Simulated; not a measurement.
Molecular dynamics of C2H9ClOSi2 (part 1 of 3)

- system: C2H9ClOSi2
- method: RHF/6-31G*

It belongs to a series of runs on one base structure; here: dynamics from the highest image of the converged band.

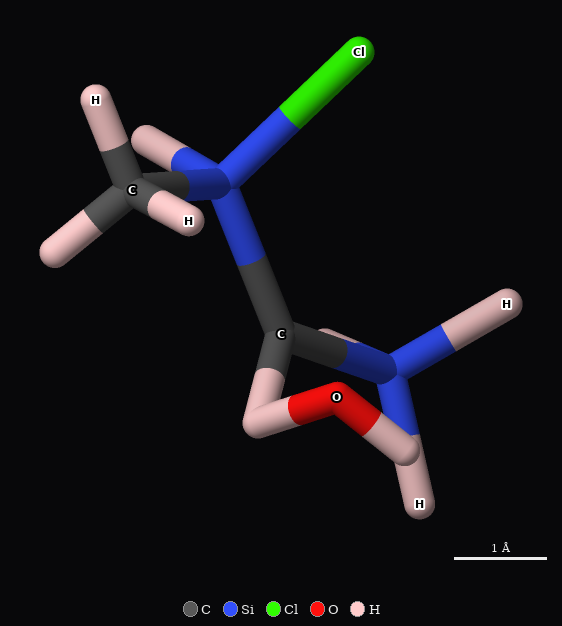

**Figure 1.** The input geometry (stick view, seen at a tilt). Bond lengths as drawn: Cl–Si 2.09 Å, C–H 1.08 to 1.32 Å, C–Si 1.85 to 1.87 Å, H–O 0.95 to 1.12 Å and H–Si 1.47 to 1.48 Å.

## Input file
```yaml
crystal:
  periodic: [false, false, false]
  atoms:
    - { symbol: C, position_ang: [-2.454348, 0.412175, 0.133308] }
    - { symbol: Si, position_ang: [-0.687121, 0.922654, 0.483727] }
    - { symbol: Cl, position_ang: [-0.41123, 0.815339, 2.555682] }
    - { symbol: C, position_ang: [0.56036, -0.059449, -0.457123] }
    - { symbol: O, position_ang: [-0.04322, -1.718625, -0.310082] }
    - { symbol: Si, position_ang: [2.415804, -0.077634, -0.296823] }
    - { symbol: H, position_ang: [-3.151669, 1.0356, 0.683862] }
    - { symbol: H, position_ang: [-2.624079, -0.619678, 0.421319] }
    - { symbol: H, position_ang: [-2.674777, 0.509932, -0.926083] }
    - { symbol: H, position_ang: [-0.42273, 2.32362, 0.117418] }
    - { symbol: H, position_ang: [0.030167, -1.026025, -1.185791] }
    - { symbol: H, position_ang: [0.681285, -2.335725, -0.330771] }
    - { symbol: H, position_ang: [2.923037, -0.340717, 1.065268] }
    - { symbol: H, position_ang: [2.879623, 1.246143, -0.748619] }
    - { symbol: H, position_ang: [2.956998, -1.138309, -1.175893] }
basis:
  gaussian: { orbitals: "6-31G*" }
hamiltonian:
  xc: hf
md:
  timestep: 0.5
  n_steps: 200
  ensemble: nve
  temperature: 100.0
  initial_velocities: maxwell_boltzmann
  seed: 12160
```

Launched with:
```bash
dft run input.yaml --threads 2 --pin off --max-ram 3072MiB --backend cpu --events-out ev --progress --plain --runs-dir out
```

## The program's output
```
Engine: dft, x86_64-unknown-linux-gnu
Functional definition: HF
  exchange = exact_x
  correlation = 0
1312 factors; integrals over basis functions are off by at most 6.6e-4 eV
mean field evaluation 1: about -32461.3812 eV, gradient 3.2e1 eV
mean field evaluation 2: about -32461.4838 eV, gradient 3.2e1 eV
mean field evaluation 4: about -32464.5379 eV, gradient 5.3e0 eV
mean field evaluation 8: about -32464.6224 eV, gradient 1.6e-1 eV
mean field -32464.62280557 eV, -1193.0528827929 hartree, gradient 2.4e-5 eV, S^2 0.000000; 0 other end points of the search recorded, 0 dependent functions left out
the calculation of the forces begins
reference -32464.62280557 eV, -1193.0528827929 hartree; 37, 37 occupied and 83, 83 virtual orbitals, 1312 factors
md step     0: t =     0.00 fs  T =   100.0 K  F+E_penalty+E_count = -32464.62280557 eV  E_kin = 0.168038 eV  conserved = -32464.45476757 eV  (39 SCF iters)
these checks for a lower state are left out or cut short: starts, cluster_reference, orbital_swaps, neighbouring_geometries, increment
1312 factors; integrals over basis functions are off by at most 6.6e-4 eV
mean field evaluation 16: about -32464.6185 eV, gradient 2.0e-3 eV
mean field -32464.61848067 eV, -1193.0527238558 hartree, gradient 1.5e-5 eV, S^2 0.000000; 0 other end points of the search recorded, 0 dependent functions left out
the calculation of the forces begins
reference -32464.61848067 eV, -1193.0527238558 hartree; 37, 37 occupied and 83, 83 virtual orbitals, 1312 factors
md step     1: t =     0.50 fs  T =    97.5 K  F+E_penalty+E_count = -32464.61848067 eV  E_kin = 0.163840 eV  conserved = -32464.45464037 eV  (32 SCF iters)
[... from here on the SCF iterations and repeated set-up lines of each step are left out, up to the last step ...]
md step     2: t =     1.00 fs  T =    91.0 K  F+E_penalty+E_count = -32464.60728811 eV  E_kin = 0.152918 eV  conserved = -32464.45437048 eV  (32 SCF iters)
md step     3: t =     1.50 fs  T =    82.9 K  F+E_penalty+E_count = -32464.59337984 eV  E_kin = 0.139298 eV  conserved = -32464.45408189 eV  (33 SCF iters)
md step     4: t =     2.00 fs  T =    75.8 K  F+E_penalty+E_count = -32464.58126202 eV  E_kin = 0.127381 eV  conserved = -32464.45388135 eV  (31 SCF iters)
md step     5: t =     2.50 fs  T =    71.6 K  F+E_penalty+E_count = -32464.57409049 eV  E_kin = 0.120261 eV  conserved = -32464.45382954 eV  (31 SCF iters)
md step     6: t =     3.00 fs  T =    70.7 K  F+E_penalty+E_count = -32464.57269491 eV  E_kin = 0.118766 eV  conserved = -32464.45392886 eV  (32 SCF iters)
md step     7: t =     3.50 fs  T =    72.3 K  F+E_penalty+E_count = -32464.57554552 eV  E_kin = 0.121424 eV  conserved = -32464.45412183 eV  (33 SCF iters)
md step     8: t =     4.00 fs  T =    74.6 K  F+E_penalty+E_count = -32464.57969054 eV  E_kin = 0.125389 eV  conserved = -32464.45430154 eV  (33 SCF iters)
md step     9: t =     4.50 fs  T =    76.2 K  F+E_penalty+E_count = -32464.58245052 eV  E_kin = 0.128102 eV  conserved = -32464.45434887 eV  (33 SCF iters)
md step    10: t =     5.00 fs  T =    76.8 K  F+E_penalty+E_count = -32464.58323185 eV  E_kin = 0.129030 eV  conserved = -32464.45420158 eV  (34 SCF iters)
md step    11: t =     5.50 fs  T =    77.7 K  F+E_penalty+E_count = -32464.58441281 eV  E_kin = 0.130499 eV  conserved = -32464.45391399 eV  (34 SCF iters)
md step    12: t =     6.00 fs  T =    81.4 K  F+E_penalty+E_count = -32464.59046898 eV  E_kin = 0.136834 eV  conserved = -32464.45363518 eV  (34 SCF iters)
md step    13: t =     6.50 fs  T =    90.6 K  F+E_penalty+E_count = -32464.60573328 eV  E_kin = 0.152246 eV  conserved = -32464.45348734 eV  (41 SCF iters)
md step    14: t =     7.00 fs  T =   106.6 K  F+E_penalty+E_count = -32464.63261024 eV  E_kin = 0.179165 eV  conserved = -32464.45344557 eV  (41 SCF iters)
md step    15: t =     7.50 fs  T =   130.1 K  F+E_penalty+E_count = -32464.67197410 eV  E_kin = 0.218622 eV  conserved = -32464.45335224 eV  (40 SCF iters)
md step    16: t =     8.00 fs  T =   162.2 K  F+E_penalty+E_count = -32464.72554730 eV  E_kin = 0.272493 eV  conserved = -32464.45305438 eV  (40 SCF iters)
md step    17: t =     8.50 fs  T =   205.8 K  F+E_penalty+E_count = -32464.79829946 eV  E_kin = 0.345772 eV  conserved = -32464.45252719 eV  (40 SCF iters)
md step    18: t =     9.00 fs  T =   266.1 K  F+E_penalty+E_count = -32464.89901685 eV  E_kin = 0.447110 eV  conserved = -32464.45190727 eV  (39 SCF iters)
md step    19: t =     9.50 fs  T =   349.3 K  F+E_penalty+E_count = -32465.03847115 eV  E_kin = 0.587018 eV  conserved = -32464.45145336 eV  (38 SCF iters)
md step    20: t =    10.00 fs  T =   460.8 K  F+E_penalty+E_count = -32465.22574723 eV  E_kin = 0.774307 eV  conserved = -32464.45144067 eV  (37 SCF iters)
md step    21: t =    10.50 fs  T =   602.4 K  F+E_penalty+E_count = -32465.46420326 eV  E_kin = 1.012210 eV  conserved = -32464.45199367 eV  (40 SCF iters)
md step    22: t =    11.00 fs  T =   771.4 K  F+E_penalty+E_count = -32465.74925167 eV  E_kin = 1.296260 eV  conserved = -32464.45299163 eV  (39 SCF iters)
md step    23: t =    11.50 fs  T =   961.0 K  F+E_penalty+E_count = -32466.06914465 eV  E_kin = 1.614869 eV  conserved = -32464.45427569 eV  (37 SCF iters)
md step    24: t =    12.00 fs  T =  1160.7 K  F+E_penalty+E_count = -32466.40645711 eV  E_kin = 1.950477 eV  conserved = -32464.45598054 eV  (36 SCF iters)
md step    25: t =    12.50 fs  T =  1356.0 K  F+E_penalty+E_count = -32466.73690019 eV  E_kin = 2.278575 eV  conserved = -32464.45832553 eV  (36 SCF iters)
md step    26: t =    13.00 fs  T =  1527.9 K  F+E_penalty+E_count = -32467.02831447 eV  E_kin = 2.567391 eV  conserved = -32464.46092330 eV  (37 SCF iters)
md step    27: t =    13.50 fs  T =  1657.0 K  F+E_penalty+E_count = -32467.24716214 eV  E_kin = 2.784370 eV  conserved = -32464.46279190 eV  (37 SCF iters)
md step    28: t =    14.00 fs  T =  1730.5 K  F+E_penalty+E_count = -32467.37114793 eV  E_kin = 2.907882 eV  conserved = -32464.46326617 eV  (36 SCF iters)
md step    29: t =    14.50 fs  T =  1746.2 K  F+E_penalty+E_count = -32467.39687091 eV  E_kin = 2.934359 eV  conserved = -32464.46251201 eV  (37 SCF iters)
md step    30: t =    15.00 fs  T =  1711.3 K  F+E_penalty+E_count = -32467.33680196 eV  E_kin = 2.875670 eV  conserved = -32464.46113216 eV  (37 SCF iters)
md step    31: t =    15.50 fs  T =  1637.3 K  F+E_penalty+E_count = -32467.21095119 eV  E_kin = 2.751337 eV  conserved = -32464.45961467 eV  (37 SCF iters)
md step    32: t =    16.00 fs  T =  1536.7 K  F+E_penalty+E_count = -32467.04041964 eV  E_kin = 2.582240 eV  conserved = -32464.45817928 eV  (36 SCF iters)
md step    33: t =    16.50 fs  T =  1421.0 K  F+E_penalty+E_count = -32466.84473399 eV  E_kin = 2.387828 eV  conserved = -32464.45690569 eV  (37 SCF iters)
md step    34: t =    17.00 fs  T =  1300.4 K  F+E_penalty+E_count = -32466.64106947 eV  E_kin = 2.185216 eV  conserved = -32464.45585363 eV  (35 SCF iters)
md step    35: t =    17.50 fs  T =  1183.4 K  F+E_penalty+E_count = -32466.44358074 eV  E_kin = 1.988496 eV  conserved = -32464.45508514 eV  (35 SCF iters)
md step    36: t =    18.00 fs  T =  1075.9 K  F+E_penalty+E_count = -32466.26252116 eV  E_kin = 1.807884 eV  conserved = -32464.45463723 eV  (36 SCF iters)
md step    37: t =    18.50 fs  T =   981.4 K  F+E_penalty+E_count = -32466.10362327 eV  E_kin = 1.649122 eV  conserved = -32464.45450087 eV  (35 SCF iters)
md step    38: t =    19.00 fs  T =   900.7 K  F+E_penalty+E_count = -32465.96817797 eV  E_kin = 1.513567 eV  conserved = -32464.45461063 eV  (36 SCF iters)
md step    39: t =    19.50 fs  T =   832.6 K  F+E_penalty+E_count = -32465.85398823 eV  E_kin = 1.399135 eV  conserved = -32464.45485296 eV  (35 SCF iters)
md step    40: t =    20.00 fs  T =   774.9 K  F+E_penalty+E_count = -32465.75712874 eV  E_kin = 1.302049 eV  conserved = -32464.45507990 eV  (35 SCF iters)
md step    41: t =    20.50 fs  T =   725.5 K  F+E_penalty+E_count = -32465.67428188 eV  E_kin = 1.219150 eV  conserved = -32464.45513176 eV  (35 SCF iters)
md step    42: t =    21.00 fs  T =   684.5 K  F+E_penalty+E_count = -32465.60517630 eV  E_kin = 1.150280 eV  conserved = -32464.45489610 eV  (35 SCF iters)
md step    43: t =    21.50 fs  T =   654.5 K  F+E_penalty+E_count = -32465.55422717 eV  E_kin = 1.099850 eV  conserved = -32464.45437669 eV  (34 SCF iters)
md step    44: t =    22.00 fs  T =   640.7 K  F+E_penalty+E_count = -32465.53032862 eV  E_kin = 1.076597 eV  conserved = -32464.45373180 eV  (36 SCF iters)
md step    45: t =    22.50 fs  T =   649.4 K  F+E_penalty+E_count = -32465.54436796 eV  E_kin = 1.091155 eV  conserved = -32464.45321266 eV  (33 SCF iters)
md step    46: t =    23.00 fs  T =   685.8 K  F+E_penalty+E_count = -32465.60541616 eV  E_kin = 1.152348 eV  conserved = -32464.45306836 eV  (34 SCF iters)
md step    47: t =    23.50 fs  T =   751.9 K  F+E_penalty+E_count = -32465.71703878 eV  E_kin = 1.263466 eV  conserved = -32464.45357314 eV  (33 SCF iters)
md step    48: t =    24.00 fs  T =   844.0 K  F+E_penalty+E_count = -32465.87350269 eV  E_kin = 1.418303 eV  conserved = -32464.45520009 eV  (33 SCF iters)
md step    49: t =    24.50 fs  T =   949.3 K  F+E_penalty+E_count = -32466.05381292 eV  E_kin = 1.595201 eV  conserved = -32464.45861176 eV  (33 SCF iters)
md step    50: t =    25.00 fs  T =  1042.0 K  F+E_penalty+E_count = -32466.21468927 eV  E_kin = 1.750960 eV  conserved = -32464.46372939 eV  (33 SCF iters)
md step    51: t =    25.50 fs  T =  1088.8 K  F+E_penalty+E_count = -32466.29693048 eV  E_kin = 1.829672 eV  conserved = -32464.46725810 eV  (34 SCF iters)
md step    52: t =    26.00 fs  T =  1080.8 K  F+E_penalty+E_count = -32466.27753648 eV  E_kin = 1.816103 eV  conserved = -32464.46143315 eV  (33 SCF iters)
md step    53: t =    26.50 fs  T =  1085.0 K  F+E_penalty+E_count = -32466.26821695 eV  E_kin = 1.823231 eV  conserved = -32464.44498563 eV  (33 SCF iters)
md step    54: t =    27.00 fs  T =  1225.6 K  F+E_penalty+E_count = -32466.49936702 eV  E_kin = 2.059429 eV  conserved = -32464.43993763 eV  (33 SCF iters)
md step    55: t =    27.50 fs  T =  1528.5 K  F+E_penalty+E_count = -32467.02860925 eV  E_kin = 2.568471 eV  conserved = -32464.46013814 eV  (33 SCF iters)
md step    56: t =    28.00 fs  T =  1848.5 K  F+E_penalty+E_count = -32467.58605398 eV  E_kin = 3.106161 eV  conserved = -32464.47989259 eV  (32 SCF iters)
md step    57: t =    28.50 fs  T =  2026.2 K  F+E_penalty+E_count = -32467.88672152 eV  E_kin = 3.404829 eV  conserved = -32464.48189227 eV  (32 SCF iters)
md step    58: t =    29.00 fs  T =  2021.2 K  F+E_penalty+E_count = -32467.87014775 eV  E_kin = 3.396386 eV  conserved = -32464.47376161 eV  (33 SCF iters)
md step    59: t =    29.50 fs  T =  1880.9 K  F+E_penalty+E_count = -32467.62566670 eV  E_kin = 3.160706 eV  conserved = -32464.46496030 eV  (33 SCF iters)
md step    60: t =    30.00 fs  T =  1670.1 K  F+E_penalty+E_count = -32467.26526382 eV  E_kin = 2.806457 eV  conserved = -32464.45880659 eV  (32 SCF iters)
md step    61: t =    30.50 fs  T =  1437.4 K  F+E_penalty+E_count = -32466.87069104 eV  E_kin = 2.415355 eV  conserved = -32464.45533627 eV  (32 SCF iters)
md step    62: t =    31.00 fs  T =  1210.9 K  F+E_penalty+E_count = -32466.48850447 eV  E_kin = 2.034737 eV  conserved = -32464.45376765 eV  (34 SCF iters)
md step    63: t =    31.50 fs  T =  1003.3 K  F+E_penalty+E_count = -32466.13927255 eV  E_kin = 1.685992 eV  conserved = -32464.45328075 eV  (33 SCF iters)
md step    64: t =    32.00 fs  T =   818.5 K  F+E_penalty+E_count = -32465.82860041 eV  E_kin = 1.375390 eV  conserved = -32464.45321056 eV  (34 SCF iters)
md step    65: t =    32.50 fs  T =   656.6 K  F+E_penalty+E_count = -32465.55646712 eV  E_kin = 1.103315 eV  conserved = -32464.45315204 eV  (34 SCF iters)
md step    66: t =    33.00 fs  T =   517.8 K  F+E_penalty+E_count = -32465.32307345 eV  E_kin = 0.870106 eV  conserved = -32464.45296722 eV  (35 SCF iters)
md step    67: t =    33.50 fs  T =   403.6 K  F+E_penalty+E_count = -32465.13085485 eV  E_kin = 0.678163 eV  conserved = -32464.45269185 eV  (35 SCF iters)
md step    68: t =    34.00 fs  T =   316.3 K  F+E_penalty+E_count = -32464.98390054 eV  E_kin = 0.531487 eV  conserved = -32464.45241345 eV  (35 SCF iters)
md step    69: t =    34.50 fs  T =   258.5 K  F+E_penalty+E_count = -32464.88651190 eV  E_kin = 0.434312 eV  conserved = -32464.45219942 eV  (35 SCF iters)
md step    70: t =    35.00 fs  T =   232.1 K  F+E_penalty+E_count = -32464.84205775 eV  E_kin = 0.389988 eV  conserved = -32464.45206971 eV  (35 SCF iters)
md step    71: t =    35.50 fs  T =   238.4 K  F+E_penalty+E_count = -32464.85259248 eV  E_kin = 0.400597 eV  conserved = -32464.45199515 eV  (35 SCF iters)
md step    72: t =    36.00 fs  T =   278.1 K  F+E_penalty+E_count = -32464.91929445 eV  E_kin = 0.467390 eV  conserved = -32464.45190417 eV  (36 SCF iters)
md step    73: t =    36.50 fs  T =   352.2 K  F+E_penalty+E_count = -32465.04361453 eV  E_kin = 0.591912 eV  conserved = -32464.45170225 eV  (35 SCF iters)
md step    74: t =    37.00 fs  T =   462.7 K  F+E_penalty+E_count = -32465.22879722 eV  E_kin = 0.777477 eV  conserved = -32464.45131991 eV  (35 SCF iters)
md step    75: t =    37.50 fs  T =   613.0 K  F+E_penalty+E_count = -32465.48095004 eV  E_kin = 1.030132 eV  conserved = -32464.45081763 eV  (35 SCF iters)
md step    76: t =    38.00 fs  T =   807.9 K  F+E_penalty+E_count = -32465.80812160 eV  E_kin = 1.357600 eV  conserved = -32464.45052165 eV  (33 SCF iters)
md step    77: t =    38.50 fs  T =  1050.0 K  F+E_penalty+E_count = -32466.21548441 eV  E_kin = 1.764337 eV  conserved = -32464.45114708 eV  (33 SCF iters)
md step    78: t =    39.00 fs  T =  1333.7 K  F+E_penalty+E_count = -32466.69502033 eV  E_kin = 2.241087 eV  conserved = -32464.45393341 eV  (34 SCF iters)
md step    79: t =    39.50 fs  T =  1635.0 K  F+E_penalty+E_count = -32467.20820241 eV  E_kin = 2.747341 eV  conserved = -32464.46086160 eV  (34 SCF iters)
md step    80: t =    40.00 fs  T =  1895.7 K  F+E_penalty+E_count = -32467.65992580 eV  E_kin = 3.185482 eV  conserved = -32464.47444398 eV  (34 SCF iters)
md step    81: t =    40.50 fs  T =  2010.0 K  F+E_penalty+E_count = -32467.87156283 eV  E_kin = 3.377563 eV  conserved = -32464.49399956 eV  (33 SCF iters)
md step    82: t =    41.00 fs  T =  1853.1 K  F+E_penalty+E_count = -32467.61638476 eV  E_kin = 3.113841 eV  conserved = -32464.50254345 eV  (33 SCF iters)
md step    83: t =    41.50 fs  T =  1441.6 K  F+E_penalty+E_count = -32466.88639849 eV  E_kin = 2.422471 eV  conserved = -32464.46392758 eV  (33 SCF iters)
md step    84: t =    42.00 fs  T =  1122.9 K  F+E_penalty+E_count = -32466.29746707 eV  E_kin = 1.886843 eV  conserved = -32464.41062448 eV  (33 SCF iters)
md step    85: t =    42.50 fs  T =  1243.7 K  F+E_penalty+E_count = -32466.53273141 eV  E_kin = 2.089911 eV  conserved = -32464.44282013 eV  (34 SCF iters)
md step    86: t =    43.00 fs  T =  1608.9 K  F+E_penalty+E_count = -32467.19551124 eV  E_kin = 2.703582 eV  conserved = -32464.49192903 eV  (34 SCF iters)
md step    87: t =    43.50 fs  T =  1827.9 K  F+E_penalty+E_count = -32467.56478104 eV  E_kin = 3.071575 eV  conserved = -32464.49320608 eV  (35 SCF iters)
md step    88: t =    44.00 fs  T =  1800.1 K  F+E_penalty+E_count = -32467.50076182 eV  E_kin = 3.024842 eV  conserved = -32464.47592008 eV  (33 SCF iters)
```

Time and hardware: the run behind this (15 atoms in its input) took 7.4 min (wall time) on 2 threads of AMD EPYC 7R13 (Zen 3), with a peak memory of 0.33 GiB. The host was shared with other jobs. The program was a development build.
